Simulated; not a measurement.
**Quasiparticle gap of PtS2/PtS2 (1T bilayer)**

Wanted: the fundamental gap of PtS2/PtS2 (1T bilayer) with a many-body correction, and what it costs.

Main program and level: unnamed code; PBE, then G0W0 on it, plane waves, PAW.

## (1) Set-up

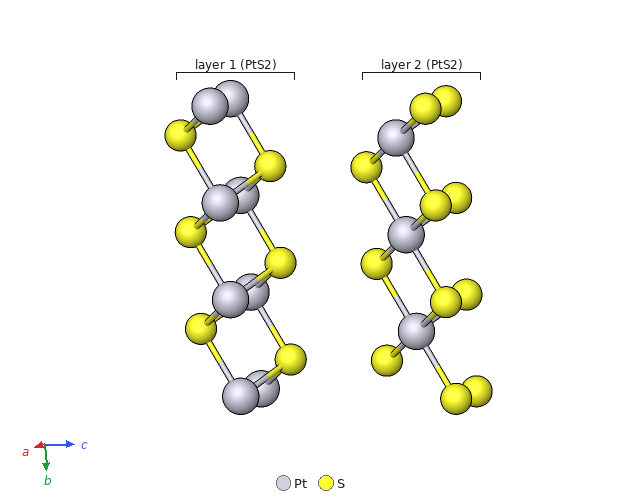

The starting structure, seen from the side, with the c axis across the page (platinum light grey, sulfur yellow). 1×3×1 cells are drawn. Bonds to atoms that aren't drawn are left out. Some periodic images of atoms are drawn too.

The cell holds 6 atoms: 2 Pt and 4 S. Cell: a = 3.570 Å, b = 3.570 Å, c = 43.100 Å, α = 90.0°, β = 90.0°, γ = 120.0°. Regions: layer 1 (PtS2), 3 atoms (1 Pt and 2 S); layer 2 (PtS2), 3 atoms (1 Pt and 2 S). Vacuum lies along c.

As a file:

```cif
data_structure
_symmetry_space_group_name_H-M 'P 1'
_symmetry_Int_Tables_number 1
_cell_length_a 3.5700
_cell_length_b 3.5700
_cell_length_c 43.1000
_cell_angle_alpha 90.000
_cell_angle_beta 90.000
_cell_angle_gamma 120.000
_cell_volume 475.71
loop_
_atom_site_label
_atom_site_type_symbol
_atom_site_fract_x
_atom_site_fract_y
_atom_site_fract_z
_atom_site_occupancy
Pt1 Pt 0.00000 0.00000 0.43643 1
S2 S 0.33333 0.66667 0.46520 1
S3 S 0.66667 0.33333 0.40766 1
Pt4 Pt 0.66667 0.33333 0.56357 1
S5 S 0.00000 0.00000 0.59234 1
S6 S 0.33333 0.66667 0.53480 1
```

The start is a generated structure, not a measured one. At the settings of the band run the largest force is still 0.08 eV/Å. Spin-orbit coupling is left out unless a step names it. The Coulomb interaction is cut off across the vacuum.

## (2) Relaxation

A relaxation at this level of theory: leftover forces would pass straight into the levels.

This step: DFT, PBE-D3(BJ), plane waves, PAW; PAW set soft_1.

The input, input.yaml:

```yaml
crystal:
  lattice:
    - [3.57, 0.0, 0.0]
    - [-1.785, 3.0917106915, 0.0]
    - [0.0, 0.0, 43.1]
  atoms:
    - { symbol: Pt, position: [0.0, 0.0, 0.4364269142] }
    - { symbol: S, position: [0.3333333333, 0.6666666667, 0.4651972158] }
    - { symbol: S, position: [0.6666666667, 0.3333333333, 0.4076566125] }
    - { symbol: Pt, position: [0.6666666667, 0.3333333333, 0.5635730858] }
    - { symbol: S, position: [0.0, 0.0, 0.5923433875] }
    - { symbol: S, position: [0.3333333333, 0.6666666667, 0.5348027842] }
  periodic: [true, true, false]
kpoints:
  mp_grid: { grid: [9, 9, 1] }
hamiltonian:
  xc: pbe
  dispersion: d3bj
  pseudopotentials: { kind: paw, paw: { folder: soft_1 } }
scf:
  occupations: { method: fermi_dirac, width: 0.02 }
relax:
  f_tol: 0.01
  max_steps: 100
  cell: {}
```

The run is started by

```bash
$ dft run input.yaml --threads 4 --pin off --max-ram 17510MiB --backend cpu --events-out ev --progress --plain --runs-dir out
```

Numbers of over 12 decimals in the logs are rounded to 6 here.

The log of the run:

```text
Engine: dft, aarch64-unknown-linux-gnu
Pseudopotentials: kind: paw
Pseudopotential: Pt, paw, valence charge 18, recommended cutoff 420 eV (normal), soft_1/Pt.paw
Pseudopotential: S, paw, valence charge 6, recommended cutoff 420 eV (normal), soft_1/S.paw
Functional definition: PBE
  parameter kappa = 0.804
  parameter beta = 0.066725
  exchange = pbe_x(kappa = kappa, mu = beta*pi^2/3)
  correlation = pbe_c(beta = beta)
Crystal: 6 atoms, lattice volume = 475.712 Å³
Basis set: ecut = 420 eV, 9151 PW (Γ), exchange–correlation on 48×48×600 points (8 copies of the dense FFT grid, shifted against one another)
Bands: 36, of which v1, the nominal top of the filled ones, is band 30 counted from 1 (29 counted from 0)
Symmetry: 12 space group operations
Space group: P-3m1 (ITA 164), of the structure as read, at distance tolerance 7.8e-5 Å
k-points: 12 of 81
Non-local potential: Pt, projectors of the file, l = 0: 3, l = 1: 2, l = 2: 2, l = 3: 1
Non-local potential: S, projectors of the file, l = 0: 2, l = 1: 2, l = 2: 1
PAW form: soft (Blöchl's): semilocal exchange-correlation on the pseudo side does not see the compensation charge
PAW one-centre angular grid: Pt, 590 points (default); XC on 64 Gauss nodes
PAW one-centre angular grid: S, 110 points (default); XC on 64 Gauss nodes
Initial density: superposition of atomic densities (neutral atoms: chi_scale 0, normalization atom)
Initial wavefunctions: pseudopotential atomic-orbital guess
Functional: x = pbe(κ = 0.804, μ = 0.219515), c = pbe(β = 0.066725)
SCF iter   1: F=—  HF=-28664.220113 eV  |F-HF|=—  |Δ(HF+E_count)|=         —  Δρ=4.90e-2  dr2=1.40e1  ethr=3.10e-3  ⟨swp⟩=18.8  Hψ=3598  notcnv=0
preconditioner: auto → Resta (q_TF=auto, 1.932 Å⁻¹)  ε∞=2.8  [insulator: Δε(μ)=1.197 eV  Ē_g=8.385 eV  σ=0.020 eV  W_gap=1.00  n_scr=26 (ndim 8)  ℏωp=11.3 eV  f_vac=0.730  D(μ)=0.00/eV (n_scr^D=0)  ε∞_Penn≈2.8  vacuum switching on, ρ_ref=5.1e-3 e/Å³]
SCF iter   2: F=—  HF=-28662.756357 eV  |F-HF|=—  |Δ(HF+E_count)|=    1.46e0  Δρ=2.69e-2  dr2=6.03e0  ethr=3.10e-3  ⟨swp⟩=4.7  Hψ=1435  notcnv=0  defer=24
SCF iter   3: F=—  HF=-28661.614243 eV  |F-HF|=—  |Δ(HF+E_count)|=    1.14e0  Δρ=1.04e-2  dr2=1.82e-1  ethr=3.10e-3  ⟨swp⟩=4.2  Hψ=1085  notcnv=0  defer=20
SCF iter   4: F=—  HF=-28661.619518 eV  |F-HF|=—  |Δ(HF+E_count)|=   5.27e-3  Δρ=2.39e-3  dr2=3.52e-2  ethr=3.04e-4  ⟨swp⟩=3.1  Hψ=1068  notcnv=0  defer=22
SCF iter   5: F=—  HF=-28661.613697 eV  |F-HF|=—  |Δ(HF+E_count)|=   5.82e-3  Δρ=6.76e-4  dr2=1.09e-2  ethr=5.87e-5  ⟨swp⟩=4.1  Hψ=981  notcnv=0  defer=22
SCF iter   6: F=—  HF=-28661.612881 eV  |F-HF|=—  |Δ(HF+E_count)|=   8.16e-4  Δρ=3.22e-4  dr2=1.48e-3  ethr=1.82e-5  ⟨swp⟩=3.1  Hψ=744  notcnv=0  defer=22
SCF iter   7: F=—  HF=-28661.612972 eV  |F-HF|=—  |Δ(HF+E_count)|=   9.13e-5  Δρ=1.69e-4  dr2=3.27e-4  ethr=2.47e-6  ⟨swp⟩=2.8  Hψ=805  notcnv=0  defer=22
SCF iter   8: F=—  HF=-28661.612955 eV  |F-HF|=—  |Δ(HF+E_count)|=   1.71e-5  Δρ=3.30e-5  dr2=6.53e-6  ethr=5.45e-7  ⟨swp⟩=3.4  Hψ=849  notcnv=0  defer=22
SCF iter   9: F=—  HF=-28661.612811 eV  |F-HF|=—  |Δ(HF+E_count)|=   1.44e-4  Δρ=1.26e-5  dr2=8.76e-7  ethr=1.09e-8  ⟨swp⟩=3.2  Hψ=1014  notcnv=0  defer=22
SCF iter  10: F=-28661.612812 eV  HF=-28661.612812 eV  |F-HF|=1.98e-8  |Δ(HF+E_count)|=   3.46e-7  Δρ=2.49e-6  dr2=3.86e-8  ethr=1.67e-10  ⟨swp⟩=5.4  Hψ=2686  notcnv=0
SCF 1 converged in 10 iterations: F = -28661.612812 eV  dr2 = 3.86e-8
  greatest PAW one-centre occupation: 1.000 electrons in one spin orbital (limit 2), on the Pt atom at site 3 (counted from 0), in its partial waves of l = 0
relax step   1: F+E_penalty+E_count = -28661.61281168 eV  Δ(F+E_penalty+E_count) = +0.000e0 eV  max|allowed force component| = 5.750e-1 eV/Å  Δτ_max = 0.0000 Å  P = -2.468 N/m  Ω = 475.712 Å³  fix = [c, alpha, beta]  reactions: c +0.000 N/m  (10 SCF iters, dr2 threshold 1.00e-7 eV, accepted)
[...]
relax step   2: F+E_penalty+E_count = -28661.69837683 eV  Δ(F+E_penalty+E_count) = -8.557e-2 eV  max|allowed force component| = 1.702e-1 eV/Å  Δτ_max = 0.1908 Å  P = -0.190 N/m  Ω = 473.751 Å³  energy of the carried Pulay correction = +1.251e-4 eV  fix = [c, alpha, beta]  reactions: c -0.000 N/m  (9 SCF iters, dr2 threshold 6.00e-7 eV, accepted)
[...]
relax step   3: F+E_penalty+E_count = -28661.70779383 eV  Δ(F+E_penalty+E_count) = -9.417e-3 eV  max|allowed force component| = 9.556e-2 eV/Å  Δτ_max = 0.0897 Å  P = -1.456 N/m  Ω = 472.346 Å³  energy of the carried Pulay correction = +2.150e-4 eV  fix = [c, alpha, beta]  reactions: c -0.000 N/m  (8 SCF iters, dr2 threshold 6.00e-7 eV, accepted)
[...]
relax step   4: F+E_penalty+E_count = -28661.71099903 eV  Δ(F+E_penalty+E_count) = -3.205e-3 eV  max|allowed force component| = 2.148e-2 eV/Å  Δτ_max = 0.0089 Å  P = -0.688 N/m  Ω = 470.633 Å³  energy of the carried Pulay correction = +3.250e-4 eV  fix = [c, alpha, beta]  reactions: c -0.000 N/m  (7 SCF iters, dr2 threshold 6.00e-7 eV, accepted)
[...]
relax step   5: F+E_penalty+E_count = -28661.71227641 eV  Δ(F+E_penalty+E_count) = -1.277e-3 eV  max|allowed force component| = 2.311e-3 eV/Å  Δτ_max = 0.0106 Å  P = -0.014 N/m  Ω = 468.220 Å³  energy of the carried Pulay correction = +4.807e-4 eV  fix = [c, alpha, beta]  reactions: c -0.000 N/m  (7 SCF iters, dr2 threshold 3.67e-7 eV, accepted)
[...]
relax step   6: F+E_penalty+E_count = -28661.71178057 eV  Δ(F+E_penalty+E_count) = +4.958e-4 eV  max|allowed force component| = 2.185e-3 eV/Å  Δτ_max = 0.0000 Å  P = -0.013 N/m  Ω = 468.220 Å³  fix = [c, alpha, beta]  reactions: c -0.000 N/m  stress off target by 1.34e-2 N/m on what of the cell is left free  SCF on the basis re-selected at this cell (its energy is not comparable with the rows above)  (8 SCF iters)
basis re-selected at this cell: Δ(F+E_penalty+E_count) = +4.958e-4 eV, ΔP = +0.001 N/m vs the last step (what re-selecting the basis moved, of the pressure what is left beyond the Pulay correction that the steps carried, after the strain that the cell walked since its last selection, with what the two solves' SCF thresholds leave and, on support functions, any second-order correction that the steps lacked; it is no m [...]
SCF converged after 8 iterations
Free energy (F): -28661.711781 eV
Harris-Foulkes:  -28661.711781 eV  (|F-HF|=1.46e-10)
Internal energy: -28661.711781 eV  (E = F + TS)
E sigma→0 (E₀):  -28661.711781 eV
Fermi energy:    -5.344925 eV
--- Per-component energies (eV) ---
  E_band       = -1616.089848
  E_kinetic    = 1611.231865
  E_local      = -222362.048574  (includes V_loc(G=0)·N_el)
  E_nonlocal   = 543.751296
  E_hartree    = 110067.741001
  E_xc         = -818.825827
  E_vxc        = -871.676072  (∫ρ·V_xc dr)
  E_paw        = -21400.812050  (= ΣΔE_a)
  E_vpaw       = -672.831809  (= ΣTr[D̂ρ^β])
  E_aug_tail   = 0.002232  (compensation charges beyond the density's cutoff)
  E_ewald      = 103699.126789
  E_disp       = -1.878513  (pairwise vdW)
  E_smearing   = -0.000000  (= −TS)
  E_closure    = 0.000000  (closes the sum)
  Σ components = -28661.711781   (vs F -28661.711781, Δ=0.00e0)
--- Forces (eV/Å), atoms counted from 1 ---
  atom   1  Pt    -0.00000000    -0.00000000     0.00029236
  atom   2  S     -0.00000000    -0.00000000    -0.00218470
  atom   3  S      0.00000000     0.00000000    -0.00049552
  atom   4  Pt     0.00000000     0.00000000    -0.00029236
  atom   5  S     -0.00000000    -0.00000000     0.00049552
  atom   6  S      0.00000000     0.00000000     0.00218470
  max |Σ_I F_I| component: 2.02e-17 eV/Å
--- 2D stress c σ (N/m, compression-positive) ---
       -0.013350      -0.000000      -0.000000
       -0.000000      -0.013350      -0.000000
       -0.000000      -0.000000      -0.000000
  P = ½ c Tr σ = -0.0134 N/m
--- Relaxed structure (5 steps of the walk, 5 accepted, 1 SCFs on fresh bases) ---
  F+E_penalty+E_count = -28661.71178057 eV   max|allowed force component| = 2.185e-3 eV/Å   (the final SCF, on the basis selected at the relaxed cell)
  cell:  # Å, volume = 468.2198 Å³
    - [3.541775, 0, 0]
    - [-1.770887, 3.067267, 0]
    - [0, 0, 43.1]
  atoms:
    - { symbol: Pt, position: [0, 0, 0.430784] }
    - { symbol: S, position: [0.333333, 0.666667, 0.459516] }
    - { symbol: S, position: [0.666667, 0.333333, 0.401971] }
    - { symbol: Pt, position: [0.666667, 0.333333, 0.569216] }
    - { symbol: S, position: [0, 0, 0.598029] }
    - { symbol: S, position: [0.333333, 0.666667, 0.540484] }
```

Elapsed: 19 s, on 4 threads of Arm Neoverse V2, shared host; peak memory 0.83 GiB; 71 s of CPU time.

Relaxation path:

```
step  energy less that of the first step (eV)  largest force component (eV/Å)  volume (Å³)
   1                                   0.0000                          0.5750       475.71
   2                                  -0.0856                          0.1702       473.75
   3                                  -0.0950                          0.0956       472.35
   4                                  -0.0982                          0.0215       470.63
   5                                  -0.0995                          0.0023       468.22
  6*                                  -0.0990                          0.0022       468.22
```

Relaxation steps marked * repeat the geometry before them on a plane-wave basis chosen anew for their cell, so energy and pressure can jump there.

The run keeps the 12 symmetry operations that it works with, so distortions that break them were not tested.

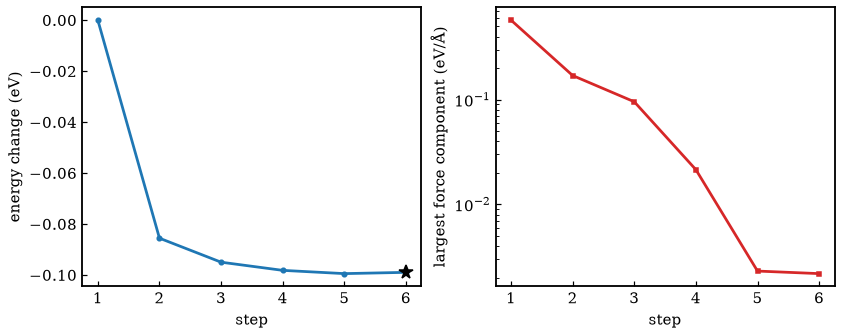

Energy and largest force along the relaxation. Stars mark steps on a basis chosen anew.

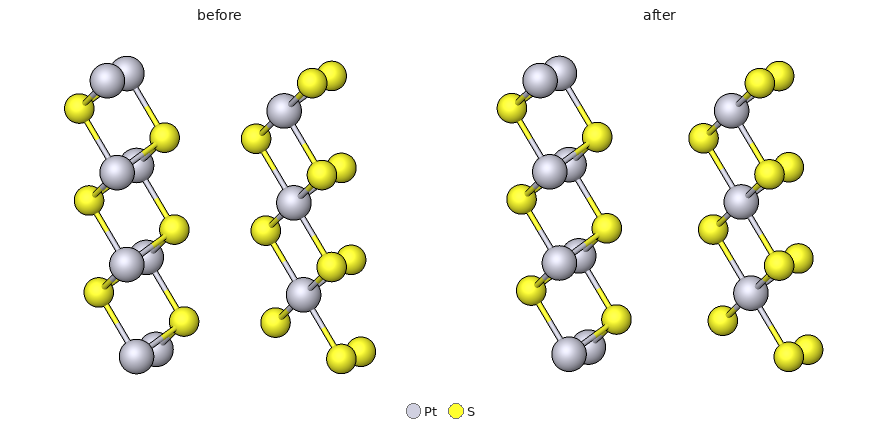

Before and after, at one scale. Bonds to atoms that aren't drawn are left out.

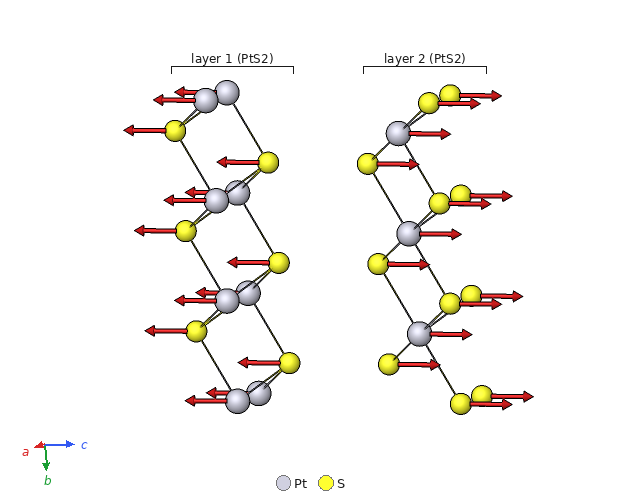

Displacements in the relaxation, exaggerated, measured against the changing cell; the longest in the cell stands for 0.25 Å. Bonds to atoms that aren't drawn are left out. 1×3×1 cells are drawn. Some periodic images of atoms are drawn too.

```
cell as run  before  after  change
      a (Å)   3.570  3.542  -0.8 %
      b (Å)   3.570  3.542  -0.8 %
```

The atoms that moved most (Å, along periodic axes as changes of fractional coordinates times the final cell, across vacuum about the mean position):

```
atom     dx     dy      dz  length
  S5  0.000  0.000   0.245   0.245
  S3  0.000  0.000  -0.245   0.245
  S6  0.000  0.000   0.245   0.245
  S2  0.000  0.000  -0.245   0.245
 Pt1  0.000  0.000  -0.243   0.243
 Pt4  0.000  0.000   0.243   0.243
```

The relaxed structure:

```xyz
6
Lattice="3.5418 0.0000 0.0000 -1.7709 3.0673 0.0000 0.0000 0.0000 43.1000" Properties=species:S:1:pos:R:3
Pt    0.0000    0.0000   18.5668
S     0.0000    2.0448   19.8052
S     1.7709    1.0224   17.3250
Pt    1.7709    1.0224   24.5332
S     0.0000    0.0000   25.7750
S     0.0000    2.0448   23.2948
```

## (3) Bands along the symmetry lines

The cheap functional maps the bands first; the places of the edges decide which points the dearer methods must see.

This step: DFT, PBE, plane waves, PAW; PAW set soft_1.

The cell differs from the one that the last finished run ended in (c 43.100 → 40.100 Å).

The input, input.yaml:

```yaml
crystal:
  lattice:
    - [3.5417747364, 0.0, 0.0]
    - [-1.7708873682, 3.0672668962, 0.0]
    - [0.0, 0.0, 40.1]
  atoms:
    - { symbol: Pt, position: [0.0, 0.0, 0.4256054526] }
    - { symbol: S, position: [0.3333333333, 0.6666666667, 0.4564877211] }
    - { symbol: S, position: [0.6666666667, 0.3333333333, 0.3946375626] }
    - { symbol: Pt, position: [0.6666666667, 0.3333333333, 0.5743945474] }
    - { symbol: S, position: [0.0, 0.0, 0.6053624374] }
    - { symbol: S, position: [0.3333333333, 0.6666666667, 0.5435122789] }
  periodic: [true, true, false]
kpoints:
  mp_grid: { grid: [6, 6, 1] }
  band_path:
    path:
      - [0, 0, 0]
      - [0.5, 0, 0]
      - [0.3333333333333, 0.3333333333333, 0]
      - [0, 0, 0]
    npoints: 10
hamiltonian:
  xc: pbe
  pseudopotentials: { kind: paw, paw: { folder: soft_1 } }
scf:
  occupations: { method: fermi_dirac, width: 0.02 }
  n_extra_bands: 6
output:
  eigenvalues: true
  forces: true
  stress: true
  write_density: true
  write_potential: true
  elf: true
  volumetric_format: npy
```

The log of the run:

```text
[...]
Crystal: 6 atoms, lattice volume = 435.629 Å³
Basis set: ecut = 420 eV, 8445 PW (Γ), exchange–correlation on 48×48×540 points (8 copies of the dense FFT grid, shifted against one another)
Bands: 36, of which v1, the nominal top of the filled ones, is band 30 counted from 1 (29 counted from 0)
Symmetry: 12 space group operations
[...]
k-points: 7 of 36
[...]
SCF iter   1: F=—  HF=-28662.489962 eV  |F-HF|=—  |Δ(HF+E_count)|=         —  Δρ=5.14e-2  dr2=1.40e1  ethr=3.10e-3  ⟨swp⟩=18.1  Hψ=2047  notcnv=0
[...]
SCF iter  11: F=-28659.833868 eV  HF=-28659.833868 eV  |F-HF|=9.83e-9  |Δ(HF+E_count)|=   1.11e-8  Δρ=1.08e-6  dr2=1.38e-8  ethr=1.67e-10  ⟨swp⟩=30.4  Hψ=3053  notcnv=0
SCF 1 converged in 11 iterations: F = -28659.833868 eV  dr2 = 1.38e-8
[...]
NSCF: frozen V_eff on 31 k-points
SCF converged after 11 iterations
Free energy (F): -28659.833868 eV
[...]
Internal energy: -28659.833868 eV  (E = F + TS)
E sigma→0 (E₀):  -28659.833868 eV
Fermi energy:    -5.205673 eV
[...]
--- Forces (eV/Å), atoms counted from 1 ---
  atom   1  Pt     0.00000000    -0.00000000    -0.06156059
  atom   2  S      0.00000000     0.00000000    -0.02720561
  atom   3  S      0.00000000     0.00000000    -0.07521654
  atom   4  Pt     0.00000000     0.00000000     0.06156059
  atom   5  S      0.00000000    -0.00000000     0.07521654
  atom   6  S      0.00000000     0.00000000     0.02720561
  max |Σ_I F_I| component: 1.39e-17 eV/Å
--- 2D stress c σ (N/m, compression-positive) ---
        2.896201      -0.000000       0.000000
        0.000000       2.896201       0.000000
        0.000000       0.000000       0.000000
  P = ½ c Tr σ = 2.8962 N/m
--- Band table (eV; the first three rows and the last of 7) ---
  k-point 0: bands = [... 26 lower, -6.6283, -6.5803, -6.5803, -6.5316, -3.1539, -3.1539, -3.0694, -3.0694, ... 2 higher]
  k-point 1: bands = [... 26 lower, -6.5129, -6.4970, -6.4386, -6.0383, -4.3626, -4.1917, -3.4926, -3.4075, ... 2 higher]
  k-point 2: bands = [... 26 lower, -7.1937, -7.1580, -6.9473, -6.6044, -4.3133, -3.9474, -3.5401, -3.4416, ... 2 higher]
  k-point 6: bands = [... 26 lower, -7.2480, -7.0544, -7.0544, -6.8501, -4.2913, -4.1903, -4.1903, -4.0466, ... 2 higher]
```

Run time: 5.6 s. Hardware: 4 threads; peak memory 0.78 GiB.

This step gave:

```
filled bands                    : 30
gap                             : 1.340 eV
valence top at                  : k = (0.100, 0.100, 0.000)
conduction bottom at            : k = (0.250, 0.000, 0.000)
least direct gap                : 1.493 eV
cell height                     : 40.1 Å
thickness between outer atoms   : 8.450 Å
ionisation potential (top face) : 6.023 eV
electron affinity (top face)    : 4.683 eV
```

The gap is indirect, with the least direct gap 0.15 eV higher.

Electronic bands along the path, in eV, zero at the top of the highest nominally filled band:

```
point  band 27  band 28  band 29  band 30  band 31  band 32  band 33  band 34
    Γ    -0.61    -0.56    -0.56    -0.51     2.87     2.87     2.95     2.95
    M    -2.11    -1.98    -1.87    -1.56     2.45     2.63     2.67     2.74
    K    -1.23    -1.03    -1.03    -0.83     1.73     1.83     1.83     1.98
    Γ    -0.61    -0.56    -0.56    -0.51     2.87     2.87     2.95     2.95
```

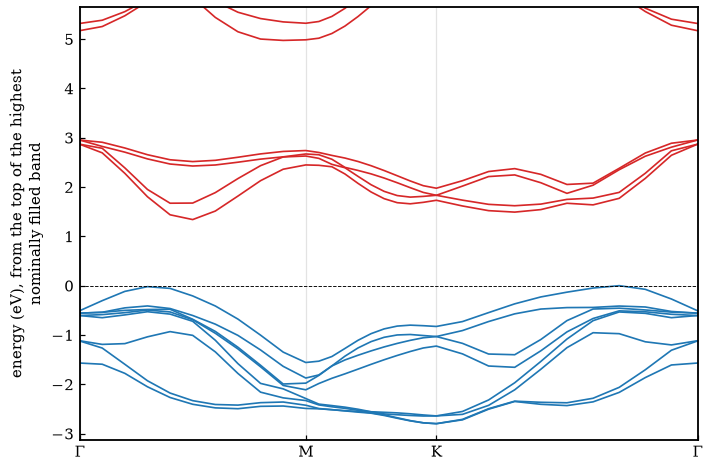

Electronic bands along the path; lines of filled and empty bands in two colours.

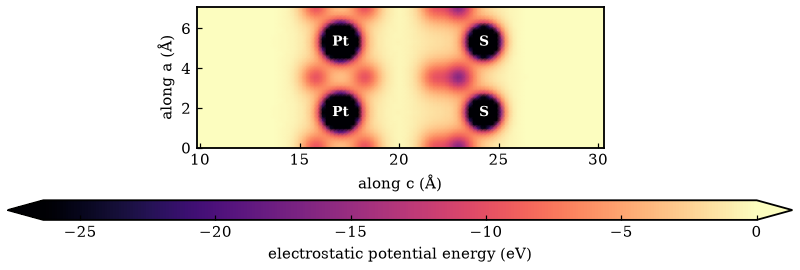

Electrostatic potential energy in the ca plane at fractional y = 0.000, with atoms of Pt and S within 0.2 Å of it. With pseudopotentials it is smooth inside the atoms' cores, unlike the true potential. The map starts off the cell's origin, so that atoms lie inside it. The far vacuum is left out of the map.

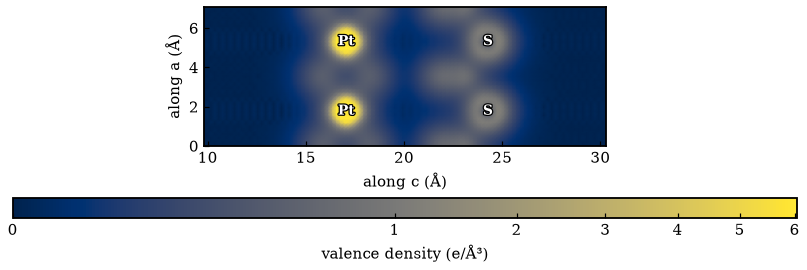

Valence density in the ca plane at fractional y = 0.000, with atoms of Pt and S within 0.2 Å of it. It is the smooth field of the valence electrons, not physical close to the nuclei. The map starts off the cell's origin, so that atoms lie inside it. The colour scale is stretched toward low values. The far vacuum is left out of the map.

(Part 1 of 2 ends here.)

[Paths, hosts, dates, memory and timing lines, banners, echoed tables and standing remarks are left out of the program output.]

[Logs are printed without paths, hosts, clocks, repeated set-up lines and the standing remarks that a program may print on its own settings, such as how far it seeks lower states.]

[Runs of the session that timed out or met a known fault of the program may be left out.]

[Cells called generated may have been cut or substituted from an entry of the Crystallography Open Database or the Materials Project.]

[Hosts, paths, dates, database ids (printed as entryN), source tags and the programs' standing remarks are cut or masked in the printed files.]
